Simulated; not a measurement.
# TiAu2: one candidate of a structure search, part 2 of 4

Where does this trial cell of TiAu2 go when cell and atoms are let free?

DFT PBE, scalar-relativistic, plane waves, PAW. Earlier steps stand in the parts before.

### 3 A loose first relaxation

Contents of input.yaml:

```yaml
crystal:
  lattice:
    - [3.14135657, 0.0, 0.0]
    - [-1.57067829, 2.72049459, 0.0]
    - [0.0, 0.0, 6.7167898]
  atoms:
    - { symbol: Ti, position: [0.0, 0.0, 0.0] }
    - { symbol: Au, position: [0.33333333, 0.66666667, 0.29933477] }
    - { symbol: Au, position: [0.66666667, 0.33333333, 0.70066523] }
basis:
  ecutwfc: 420
kpoints:
  mp_grid: { grid: [6, 6, 4] }
hamiltonian:
  xc: pbe
scf:
  occupations: { method: gaussian, width: 0.1 }
  lower_state_search: "off"
output:
  forces: true
  stress: true
  eigenvalues: true
relax:
  adjacent_minimum: "off"
  f_tol: 0.04
  max_steps: 70
  cell: { stress_tol: 0.4 }
```

Launch:

```sh
$ dft run input.yaml --threads 1 --pin off --max-ram 2560MiB --backend cpu --events-out ev --progress --plain --runs-dir out
```

Log:

```text
Warning: RAYON_NUM_THREADS=1 ignored (pool sized by the plan → 1); use --threads N
Engine: dft, x86_64-unknown-linux-gnu
Pseudopotentials: kind: paw
Pseudopotential: Ti, paw, valence charge 12, recommended cutoff 420 eV (normal), Ti.paw
Pseudopotential: Au, paw, valence charge 19, recommended cutoff 420 eV (normal), Au.paw
Functional definition: PBE
  parameter kappa = 0.804
  parameter beta = 0.06672455060314922
  exchange = pbe_x(kappa = kappa, mu = beta*pi^2/3)
  correlation = pbe_c(beta = beta)
Crystal: 3 atoms, lattice volume = 57.402 Å³
Basis set: ecut = 420 eV, 1127 PW (Γ), exchange–correlation on 48×48×90 points (8 copies of the dense FFT grid, shifted against one another)
Bands: 30, of which v1, the nominal top of the filled ones, is band 25 counted from 1 (24 counted from 0)
Symmetry: 12 space group operations
Space group: P-3m1 (ITA 164), of the structure as read, at distance tolerance 3.9e-5 Å
k-points: 24 of 144
Non-local potential: Ti, projectors of the file, l = 0: 3, l = 1: 2, l = 2: 3, l = 3: 1
Non-local potential: Au, projectors of the file, l = 0: 3, l = 1: 2, l = 2: 2, l = 3: 1
PAW form: soft (Blöchl's): semilocal exchange-correlation on the pseudo side does not see the compensation charge
PAW one-centre angular grid: Ti, 590 points (default); XC on 64 Gauss nodes
PAW one-centre angular grid: Au, 590 points (default); XC on 64 Gauss nodes
Initial density: superposition of atomic densities (neutral atoms: chi_scale 0, normalization atom), corrected by the library's trained network
Initial wavefunctions: pseudopotential atomic-orbital guess
Functional: x = pbe(κ = 0.804, μ = 0.2195149727645171), c = pbe(β = 0.06672455060314922)
SCF iter   1: F=—  HF=-28798.815453 eV  |F-HF|=—  |Δ(HF+E_count)|=         —  Δρ=1.16e-2  dr2=1.92e-1  ethr=1.77e-3  ⟨swp⟩=4.0  Hψ=2388  notcnv=0
preconditioner: auto → Kerker (q_TF=auto, 2.666 Å⁻¹)  [metal: Δε(μ)=0.023 eV  Ē_g=5.740 eV  σ=0.100 eV  W_gap=0.13  n_scr=22 (ndim 8)  ℏωp=25.0 eV  f_vac=0.000  D(μ)=1.79/eV (n_scr^D=10)]
SCF iter   2: F=—  HF=-28798.800553 eV  |F-HF|=—  |Δ(HF+E_count)|=   1.49e-2  Δρ=5.92e-3  dr2=6.72e-2  ethr=3.85e-4  ⟨swp⟩=2.0  Hψ=982  notcnv=0  defer=4
SCF iter   3: F=—  HF=-28798.793299 eV  |F-HF|=—  |Δ(HF+E_count)|=   7.25e-3  Δρ=9.21e-4  dr2=2.40e-3  ethr=1.34e-4  ⟨swp⟩=1.5  Hψ=758  notcnv=0  defer=4
SCF iter   4: F=—  HF=-28798.793185 eV  |F-HF|=—  |Δ(HF+E_count)|=   1.14e-4  Δρ=3.53e-4  dr2=8.70e-5  ethr=4.80e-6  ⟨swp⟩=2.1  Hψ=940  notcnv=0  defer=4
SCF iter   5: F=—  HF=-28798.793249 eV  |F-HF|=—  |Δ(HF+E_count)|=   6.40e-5  Δρ=1.06e-4  dr2=2.30e-5  ethr=1.74e-7  ⟨swp⟩=2.2  Hψ=988  notcnv=0  defer=4
SCF iter   6: F=—  HF=-28798.793248 eV  |F-HF|=—  |Δ(HF+E_count)|=   8.44e-7  Δρ=3.30e-5  dr2=9.25e-7  ethr=4.60e-8  ⟨swp⟩=2.2  Hψ=984  notcnv=0  defer=4
SCF iter   7: F=—  HF=-28798.793248 eV  |F-HF|=—  |Δ(HF+E_count)|=   1.37e-7  Δρ=1.20e-5  dr2=1.03e-7  ethr=2.00e-10  ⟨swp⟩=6.3  Hψ=2928  notcnv=0
SCF iter   8: F=-28798.793248 eV  HF=-28798.793248 eV  |F-HF|=1.13e-9  |Δ(HF+E_count)|=   1.59e-8  Δρ=3.47e-6  dr2=8.02e-9  ethr=2.00e-10  ⟨swp⟩=4.0  Hψ=2246  notcnv=0
SCF 1 converged in 8 iterations: F = -28798.793248 eV  dr2 = 8.02e-9
relax step   1: F+E_penalty+E_count = -28798.79324799 eV  Δ(F+E_penalty+E_count) = +0.000e0 eV  max|allowed force component| = 5.757e-1 eV/Å  Δτ_max = 0.0000 Å  P = -2.657 GPa  Ω = 57.402 Å³  (8 SCF iters, dr2 threshold 1.00e-7 eV, accepted)
Crystal: 3 atoms, lattice volume = 51.698 Å³
Basis set: ecut = 420 eV, 993 PW (Γ), exchange–correlation on 48×48×90 points (8 copies of the dense FFT grid, shifted against one another)
Initial density: handed on by an earlier stage of this run
Initial wavefunctions: those handed on with the density
SCF iter   1: F=—  HF=-28799.424894 eV  |F-HF|=—  |Δ(HF+E_count)|=         —  Δρ=5.44e-2  dr2=6.28e0  ethr=3.10e-3  ⟨swp⟩=4.2  Hψ=2395  notcnv=0
preconditioner: auto → Kerker (q_TF=auto, 2.713 Å⁻¹)  [metal: Δε(μ)=0.042 eV  Ē_g=5.379 eV  σ=0.100 eV  W_gap=0.23  n_scr=22 (ndim 8)  ℏωp=26.3 eV  f_vac=0.000  D(μ)=3.63/eV (n_scr^D=36)]
SCF iter   2: F=—  HF=-28799.052506 eV  |F-HF|=—  |Δ(HF+E_count)|=   3.72e-1  Δρ=3.07e-2  dr2=2.41e0  ethr=3.10e-3  ⟨swp⟩=2.0  Hψ=1021  notcnv=0  defer=2
SCF iter   3: F=—  HF=-28798.812353 eV  |F-HF|=—  |Δ(HF+E_count)|=   2.40e-1  Δρ=4.75e-3  dr2=5.30e-2  ethr=3.10e-3  ⟨swp⟩=2.4  Hψ=1028  notcnv=0  defer=2
SCF iter   4: F=—  HF=-28798.808270 eV  |F-HF|=—  |Δ(HF+E_count)|=   4.08e-3  Δρ=1.64e-3  dr2=1.19e-3  ethr=1.06e-4  ⟨swp⟩=1.0  Hψ=913  notcnv=0  defer=1
SCF iter   5: F=—  HF=-28798.808059 eV  |F-HF|=—  |Δ(HF+E_count)|=   2.11e-4  Δρ=4.04e-4  dr2=2.01e-4  ethr=2.38e-6  ⟨swp⟩=2.1  Hψ=1051  notcnv=0  defer=1
SCF iter   6: F=—  HF=-28798.808012 eV  |F-HF|=—  |Δ(HF+E_count)|=   4.73e-5  Δρ=1.16e-4  dr2=6.46e-6  ethr=4.01e-7  ⟨swp⟩=2.7  Hψ=1040  notcnv=0  defer=1
SCF iter   7: F=—  HF=-28798.808012 eV  |F-HF|=—  |Δ(HF+E_count)|=   1.68e-7  Δρ=3.71e-5  dr2=6.25e-7  ethr=1.29e-8  ⟨swp⟩=2.4  Hψ=1189  notcnv=0  defer=1
SCF iter   8: F=-28798.808012 eV  HF=-28798.808012 eV  |F-HF|=2.01e-8  |Δ(HF+E_count)|=   4.77e-8  Δρ=9.61e-6  dr2=5.59e-8  ethr=6.00e-10  ⟨swp⟩=4.8  Hψ=2560  notcnv=0
SCF 2 converged in 8 iterations: F = -28798.808012 eV  dr2 = 5.59e-8
relax step   2: F+E_penalty+E_count = -28798.80801194 eV  Δ(F+E_penalty+E_count) = -1.476e-2 eV  max|allowed force component| = 7.572e-1 eV/Å  Δτ_max = 0.1934 Å  P = +6.775 GPa  Ω = 51.698 Å³  energy of the carried Pulay correction = +1.511e-3 eV  (8 SCF iters, dr2 threshold 3.00e-7 eV, accepted)
Crystal: 3 atoms, lattice volume = 55.701 Å³
Basis set: ecut = 420 eV, 1103 PW (Γ), exchange–correlation on 48×48×90 points (8 copies of the dense FFT grid, shifted against one another)
SCF iter   1: F=—  HF=-28799.198552 eV  |F-HF|=—  |Δ(HF+E_count)|=         —  Δρ=3.15e-2  dr2=2.71e0  ethr=3.10e-3  ⟨swp⟩=4.3  Hψ=2440  notcnv=0
preconditioner: auto → Resta (q_TF=auto, 2.680 Å⁻¹)  ε∞=18.1  [insulator: Δε(μ)=0.162 eV  Ē_g=6.138 eV  σ=0.100 eV  W_gap=0.65  n_scr=22 (ndim 8)  ℏωp=25.4 eV  f_vac=0.000  D(μ)=2.04/eV (n_scr^D=22)  ε∞_Penn≈18.1]
SCF iter   2: F=—  HF=-28798.975524 eV  |F-HF|=—  |Δ(HF+E_count)|=   2.23e-1  Δρ=1.57e-2  dr2=7.83e-1  ethr=3.10e-3  ⟨swp⟩=2.0  Hψ=999  notcnv=0  defer=2
SCF iter   3: F=—  HF=-28798.889237 eV  |F-HF|=—  |Δ(HF+E_count)|=   8.63e-2  Δρ=2.33e-3  dr2=2.59e-3  ethr=1.57e-3  ⟨swp⟩=2.2  Hψ=933  notcnv=0  defer=2
SCF iter   4: F=—  HF=-28798.890582 eV  |F-HF|=—  |Δ(HF+E_count)|=   1.35e-3  Δρ=6.50e-4  dr2=7.85e-4  ethr=5.19e-6  ⟨swp⟩=2.0  Hψ=1216  notcnv=0
SCF iter   5: F=—  HF=-28798.890514 eV  |F-HF|=—  |Δ(HF+E_count)|=   6.84e-5  Δρ=1.43e-4  dr2=2.92e-5  ethr=1.57e-6  ⟨swp⟩=1.5  Hψ=748  notcnv=0
SCF iter   6: F=—  HF=-28798.890527 eV  |F-HF|=—  |Δ(HF+E_count)|=   1.29e-5  Δρ=4.40e-5  dr2=1.42e-6  ethr=5.85e-8  ⟨swp⟩=2.3  Hψ=1094  notcnv=0
SCF iter   7: F=-28798.890527 eV  HF=-28798.890527 eV  |F-HF|=1.41e-7  |Δ(HF+E_count)|=   2.10e-7  Δρ=1.91e-5  dr2=2.74e-7  ethr=6.00e-10  ⟨swp⟩=5.5  Hψ=2819  notcnv=0
SCF 3 converged in 7 iterations: F = -28798.890527 eV  dr2 = 2.74e-7
relax step   3: F+E_penalty+E_count = -28798.89052678 eV  Δ(F+E_penalty+E_count) = -8.251e-2 eV  max|allowed force component| = 1.424e-1 eV/Å  Δτ_max = 0.1028 Å  P = -2.849 GPa  Ω = 55.701 Å³  energy of the carried Pulay correction = +4.345e-4 eV  (7 SCF iters, dr2 threshold 3.00e-7 eV, accepted)
Crystal: 3 atoms, lattice volume = 54.307 Å³
Basis set: ecut = 420 eV, 1043 PW (Γ), exchange–correlation on 48×48×90 points (8 copies of the dense FFT grid, shifted against one another)
iter 1 solved again at ethr=6.67e-4 eV; its pass at ethr=3.10e-3 eV (dr2=3.33e-1 eV) is discarded
SCF iter   1: F=—  HF=-28798.937508 eV  |F-HF|=—  |Δ(HF+E_count)|=         —  Δρ=1.17e-2  dr2=3.31e-1  ethr=6.67e-4  ⟨swp⟩=1.0  Hψ=3199  notcnv=0
preconditioner: auto → Resta (q_TF=auto, 2.691 Å⁻¹)  ε∞=22.0  [insulator: Δε(μ)=0.125 eV  Ē_g=5.612 eV  σ=0.100 eV  W_gap=0.62  n_scr=22 (ndim 8)  ℏωp=25.7 eV  f_vac=0.000  D(μ)=1.82/eV (n_scr^D=10)  ε∞_Penn≈22.0]
SCF iter   2: F=—  HF=-28798.916091 eV  |F-HF|=—  |Δ(HF+E_count)|=   2.14e-2  Δρ=5.69e-3  dr2=9.14e-2  ethr=6.63e-4  ⟨swp⟩=1.4  Hψ=739  notcnv=0
preconditioner: auto → Kerker (q_TF=auto, 2.691 Å⁻¹)  [metal: Δε(μ)=0.060 eV  Ē_g=5.688 eV  σ=0.100 eV  W_gap=0.32  n_scr=22 (ndim 8)  ℏωp=25.7 eV  f_vac=0.000  D(μ)=1.83/eV (n_scr^D=10)]
SCF iter   3: F=—  HF=-28798.907929 eV  |F-HF|=—  |Δ(HF+E_count)|=   8.16e-3  Δρ=6.49e-4  dr2=9.26e-4  ethr=1.83e-4  ⟨swp⟩=1.2  Hψ=724  notcnv=0
SCF iter   4: F=—  HF=-28798.907987 eV  |F-HF|=—  |Δ(HF+E_count)|=   5.76e-5  Δρ=2.39e-4  dr2=3.03e-5  ethr=1.85e-6  ⟨swp⟩=2.0  Hψ=992  notcnv=0
SCF iter   5: F=—  HF=-28798.908014 eV  |F-HF|=—  |Δ(HF+E_count)|=   2.70e-5  Δρ=6.81e-5  dr2=8.00e-6  ethr=6.06e-8  ⟨swp⟩=2.0  Hψ=1023  notcnv=0
SCF iter   6: F=—  HF=-28798.908013 eV  |F-HF|=—  |Δ(HF+E_count)|=   6.60e-7  Δρ=2.16e-5  dr2=7.25e-7  ethr=1.60e-8  ⟨swp⟩=2.2  Hψ=1057  notcnv=0
SCF iter   7: F=-28798.908013 eV  HF=-28798.908013 eV  |F-HF|=3.33e-9  |Δ(HF+E_count)|=   5.55e-8  Δρ=5.88e-6  dr2=2.69e-8  ethr=6.00e-10  ⟨swp⟩=5.0  Hψ=2658  notcnv=0
SCF 4 converged in 7 iterations: F = -28798.908013 eV  dr2 = 2.69e-8
relax step   4: F+E_penalty+E_count = -28798.90801300 eV  Δ(F+E_penalty+E_count) = -1.749e-2 eV  max|allowed force component| = 1.655e-1 eV/Å  Δτ_max = 0.0120 Å  P = -0.110 GPa  Ω = 54.307 Å³  energy of the carried Pulay correction = +8.005e-4 eV  (7 SCF iters, dr2 threshold 3.00e-7 eV, accepted)
Crystal: 3 atoms, lattice volume = 53.910 Å³
Basis set: ecut = 420 eV, 1019 PW (Γ), exchange–correlation on 48×48×90 points (8 copies of the dense FFT grid, shifted against one another)
iter 1 solved again at ethr=1.06e-4 eV; its pass at ethr=3.10e-3 eV (dr2=5.32e-2 eV) is discarded
SCF iter   1: F=—  HF=-28798.917136 eV  |F-HF|=—  |Δ(HF+E_count)|=         —  Δρ=5.05e-3  dr2=5.26e-2  ethr=1.06e-4  ⟨swp⟩=1.0  Hψ=3150  notcnv=0
preconditioner: auto → Resta (q_TF=auto, 2.694 Å⁻¹)  ε∞=21.2  [insulator: Δε(μ)=0.123 eV  Ē_g=5.743 eV  σ=0.100 eV  W_gap=0.62  n_scr=22 (ndim 8)  ℏωp=25.8 eV  f_vac=0.000  D(μ)=1.84/eV (n_scr^D=10)  ε∞_Penn≈21.2]
SCF iter   2: F=—  HF=-28798.913556 eV  |F-HF|=—  |Δ(HF+E_count)|=   3.58e-3  Δρ=2.54e-3  dr2=1.41e-2  ethr=1.05e-4  ⟨swp⟩=1.0  Hψ=720  notcnv=0
preconditioner: auto → Kerker (q_TF=auto, 2.694 Å⁻¹)  [metal: Δε(μ)=0.092 eV  Ē_g=5.770 eV  σ=0.100 eV  W_gap=0.48  n_scr=22 (ndim 8)  ℏωp=25.8 eV  f_vac=0.000  D(μ)=1.86/eV (n_scr^D=10)]
SCF iter   3: F=—  HF=-28798.912222 eV  |F-HF|=—  |Δ(HF+E_count)|=   1.33e-3  Δρ=2.23e-4  dr2=6.40e-5  ethr=2.83e-5  ⟨swp⟩=1.2  Hψ=724  notcnv=0
SCF iter   4: F=—  HF=-28798.912266 eV  |F-HF|=—  |Δ(HF+E_count)|=   4.35e-5  Δρ=8.36e-5  dr2=3.86e-6  ethr=1.28e-7  ⟨swp⟩=2.0  Hψ=1000  notcnv=0
SCF iter   5: F=—  HF=-28798.912265 eV  |F-HF|=—  |Δ(HF+E_count)|=   8.23e-7  Δρ=2.28e-5  dr2=7.85e-7  ethr=7.72e-9  ⟨swp⟩=2.0  Hψ=1020  notcnv=0
SCF iter   6: F=-28798.912265 eV  HF=-28798.912265 eV  |F-HF|=4.72e-9  |Δ(HF+E_count)|=   7.33e-8  Δρ=5.88e-6  dr2=1.97e-8  ethr=6.00e-10  ⟨swp⟩=4.7  Hψ=2492  notcnv=0
SCF 5 converged in 6 iterations: F = -28798.912265 eV  dr2 = 1.97e-8
relax step   5: F+E_penalty+E_count = -28798.91226490 eV  Δ(F+E_penalty+E_count) = -4.252e-3 eV  max|allowed force component| = 8.036e-3 eV/Å  Δτ_max = 0.0209 Å  P = +0.020 GPa  Ω = 53.910 Å³  energy of the carried Pulay correction = +9.066e-4 eV  (6 SCF iters, dr2 threshold 3.00e-7 eV, accepted)
Initial wavefunctions: pseudopotential atomic-orbital guess (no wavefunctions were taken with the density)
iter 1 solved again at ethr=1.21e-8 eV; its pass at ethr=3.10e-3 eV (dr2=6.07e-6 eV) is discarded
SCF iter   1: F=—  HF=-28798.911320 eV  |F-HF|=—  |Δ(HF+E_count)|=         —  Δρ=1.36e-4  dr2=1.67e-6  ethr=1.21e-8  ⟨swp⟩=3.3  Hψ=4384  notcnv=0
preconditioner: auto → Kerker (q_TF=auto, 2.694 Å⁻¹)  [metal: Δε(μ)=0.057 eV  Ē_g=5.799 eV  σ=0.100 eV  W_gap=0.30  n_scr=22 (ndim 8)  ℏωp=25.8 eV  f_vac=0.000  D(μ)=1.85/eV (n_scr^D=10)]
SCF iter   2: F=—  HF=-28798.911362 eV  |F-HF|=—  |Δ(HF+E_count)|=   4.22e-5  Δρ=7.01e-5  dr2=4.16e-7  ethr=3.33e-9  ⟨swp⟩=2.0  Hψ=1320  notcnv=0
SCF iter   3: F=—  HF=-28798.911362 eV  |F-HF|=—  |Δ(HF+E_count)|=   3.42e-7  Δρ=9.51e-6  dr2=1.33e-8  ethr=8.32e-10  ⟨swp⟩=2.3  Hψ=1307  notcnv=0
iter 4 did not close the SCF: its close was put off for the readings that it lacked (scf_convergence_deferred on its scf_iter line)
SCF iter   4: F=-28798.911362 eV  HF=-28798.911362 eV  |F-HF|=6.62e-10  |Δ(HF+E_count)|=   9.23e-9  Δρ=9.73e-7  dr2=1.20e-9  ethr=2.66e-11  ⟨swp⟩=2.0  Hψ=1027  notcnv=0
iter 5 did not close the SCF: its close was put off for the readings that it lacked (scf_convergence_deferred on its scf_iter line)
SCF iter   5: F=-28798.911362 eV  HF=-28798.911362 eV  |F-HF|=6.18e-11  |Δ(HF+E_count)|=  4.00e-11  Δρ=3.22e-7  dr2=1.00e-10  ethr=2.39e-12  ⟨swp⟩=2.6  Hψ=1216  notcnv=0
SCF iter   6: F=-28798.911362 eV  HF=-28798.911362 eV  |F-HF|=0.00e0  |Δ(HF+E_count)|=  1.09e-11  Δρ=9.98e-8  dr2=5.54e-12  ethr=1.00e-12  ⟨swp⟩=2.0  Hψ=1922  notcnv=0
SCF 6 converged in 6 iterations: F = -28798.911362 eV  dr2 = 5.54e-12
relax step   6: F+E_penalty+E_count = -28798.91136247 eV  Δ(F+E_penalty+E_count) = +9.024e-4 eV  max|allowed force component| = 8.197e-3 eV/Å  Δτ_max = 0.0000 Å  P = +0.025 GPa  Ω = 53.910 Å³  stress off target by 2.72e-2 GPa  SCF on the basis re-selected at this cell (its energy is not comparable with the rows above)  (6 SCF iters)
basis re-selected at this cell: Δ(F+E_penalty+E_count) = +9.024e-4 eV, ΔP = +0.005 GPa vs the last step (what re-selecting the basis moved, of the pressure what is left beyond the Pulay correction that the steps carried, after the strain that the cell walked since its last selection, with what the two solves' SCF thresholds leave and, on support functions, any second-order correction that the steps lacked; it is no measure of the basis error at this ecutwfc). This SCF's stress stands 2.72e-2 GPa from its target on what of the cell is left free (relax.cell.stress_tol is 4.00e-1 GPa) and its largest allowed force component is 8.20e-3 eV/Å (relax.f_tol is 4.00e-2 eV/Å): within both
SCF converged after 6 iterations
Free energy (F): -28798.911362 eV
Harris-Foulkes:  -28798.911362 eV  (|F-HF|=0.00e0)
Internal energy: -28798.902136 eV  (E = F + TS)
E sigma→0 (E₀):  -28798.906749 eV
Entropy (-TS):   -0.009226 eV (-3.075 meV/atom)
Fermi energy:    17.370551 eV
--- Per-component energies (eV) ---
  E_band       = -661.939648
  E_kinetic    = 1480.193880
  E_local      = -4656.257278  (includes V_loc(G=0)·N_el)
  E_nonlocal   = 153.158242
  E_hartree    = 1963.066283
  E_xc         = -554.021213
  E_vxc        = -673.079018  (∫ρ·V_xc dr)
  E_paw        = -20459.334764  (= ΣΔE_a)
  E_vpaw       = -892.091059  (= ΣTr[D̂ρ^β])
  E_aug_tail   = 0.002900  (compensation charges beyond the density's cutoff)
  E_ewald      = -6725.710186
  E_smearing   = -0.009226  (= −TS)
  E_closure    = 0.000000  (closes the sum)
  Σ components = -28798.911362   (vs F -28798.911362, Δ=0.00e0)
--- Forces (eV/Å), atoms counted from 1 ---
  atom   1  Ti     0.00000000    -0.00000000     0.00000000
  atom   2  Au     0.00000000     0.00000000     0.00819658
  atom   3  Au    -0.00000000    -0.00000000    -0.00819658
  max |Σ_I F_I| component: 1.85e-17 eV/Å
--- Stress (GPa, compression-positive) ---
        0.027241      -0.000000       0.000000
       -0.000000       0.027241       0.000000
        0.000000       0.000000       0.021720
  P = ⅓ Tr σ = 0.0254 GPa (0.254 kbar)
--- Band table (eV; the first three rows and the last of 24) ---
  k-point 0: bands = ["-88.3640", "-88.3608", "-40.0476", "-39.8457", "-39.8416", "-39.7149", "-39.7149", "-39.7035", "-39.7035", "-16.3499", "-15.9987", "-15.9987", "8.5975", "10.5371", "11.8777", "12.6969", "12.6969", "12.8192", "12.8192", "13.5378", "13.5378", "14.0341", "14.1763", "14.1763", "14.1991", "17.5403", "18.1149", "18.1149", "19.1877", "19.1877"]
  k-point 1: bands = ["-88.3640", "-88.3608", "-40.0395", "-39.8885", "-39.8070", "-39.7149", "-39.7149", "-39.7035", "-39.7035", "-16.3500", "-15.9987", "-15.9987", "8.8183", "10.3563", "11.7492", "12.7366", "12.7366", "12.8089", "12.8089", "12.8375", "13.5928", "13.5928", "14.0546", "14.0546", "15.8996", "17.5780", "18.1278", "18.1278", "19.2400", "19.2400"]
  k-point 2: bands = ["-88.3640", "-88.3608", "-40.0297", "-39.9121", "-39.7931", "-39.7149", "-39.7149", "-39.7035", "-39.7035", "-16.3501", "-15.9987", "-15.9987", "9.1794", "9.9995", "11.5474", "12.5535", "12.7524", "12.7524", "12.8295", "12.8295", "13.6846", "13.6846", "13.8905", "13.8905", "16.7618", "17.8083", "18.1374", "18.1374", "19.2945", "19.2945"]
  k-point 23: bands = ["-88.3589", "-88.3589", "-39.9462", "-39.8718", "-39.8718", "-39.7778", "-39.7637", "-39.7637", "-39.7400", "-16.2981", "-16.2173", "-16.2173", "11.8438", "11.8438", "11.9010", "12.3994", "12.5467", "12.5467", "12.7026", "13.6071", "13.6071", "13.7837", "16.7075", "16.7075", "17.4741", "17.4741", "18.9608", "20.7943", "20.8869", "20.8869"]
--- Relaxed structure (5 steps of the walk, 5 accepted, 1 SCFs on fresh bases) ---
  F+E_penalty+E_count = -28798.91136247 eV   max|allowed force component| = 8.197e-3 eV/Å   (the final SCF, on the basis selected at the relaxed cell)
  cell:  # Å, volume = 53.9096 Å³
    - [3.0579977036107535, 2.8101487803684136e-9, 2.062147898548909e-18]
    - [-1.5289988542390365, 2.648303694636314, 8.248591613889147e-18]
    - [4.409246006074607e-18, 2.291111447884913e-17, 6.656736419404957]
  atoms:
    - { symbol: Ti, position: [-1.3877199568601297e-33, -4.7195582050968506e-35, -1.377422669761524e-18] }
    - { symbol: Au, position: [0.3333333333333333, 0.6666666666666667, 0.31772247081028204] }
    - { symbol: Au, position: [0.6666666666666665, 0.33333333333333337, 0.682277529189718] }
```

Run time: 11 s. Hardware: 1 thread of Intel Xeon at 2.80GHz (Skylake/Cascade Lake), shared host; peak memory 0.43 GiB.

Step by step:

```csv
step,energy from step 1 (eV/cell),largest force component (eV/Å),pressure (GPa),volume (Å³)
1,0.0000,0.5757,-2.66,57.40
2,-0.0148,0.7572,6.78,51.70
3,-0.0973,0.1424,-2.85,55.70
4,-0.1148,0.1655,-0.11,54.31
5,-0.1190,0.0080,0.02,53.91
6,-0.1181,0.0082,0.03,53.91
```

Step 1 is the start. Step 6 repeats the geometry before it on a plane-wave basis chosen anew for that cell, so its energy need not be comparable with the rows above.

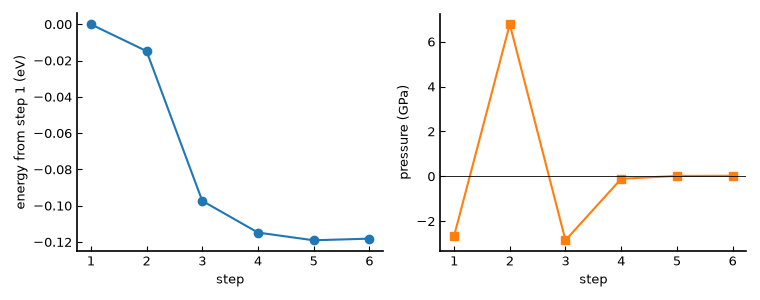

Energy and pressure along the relaxation.

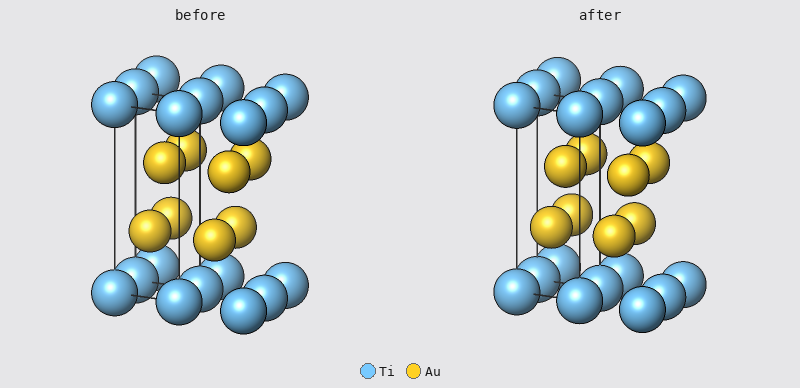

The structure before (left) and after (right) the relaxation, drawn at the same scale.

|  | before | after | change |
| --- | --- | --- | --- |
| a (Å) | 3.141 | 3.058 | -2.7 % |
| b (Å) | 3.141 | 3.058 | -2.7 % |
| c (Å) | 6.717 | 6.657 | -0.9 % |
| volume (Å³/atom) | 19.13 | 17.97 | -6.1 % |
| shortest distance (Å) | 2.708 | 2.755 | +1.7 % |
| space group (0.01 Å) | P-3m1 | P-3m1 | same |

Forces and stress were held to the start's 12 operations: a distortion of lower symmetry was not tested.

(Part 2 of 4 ends here.)
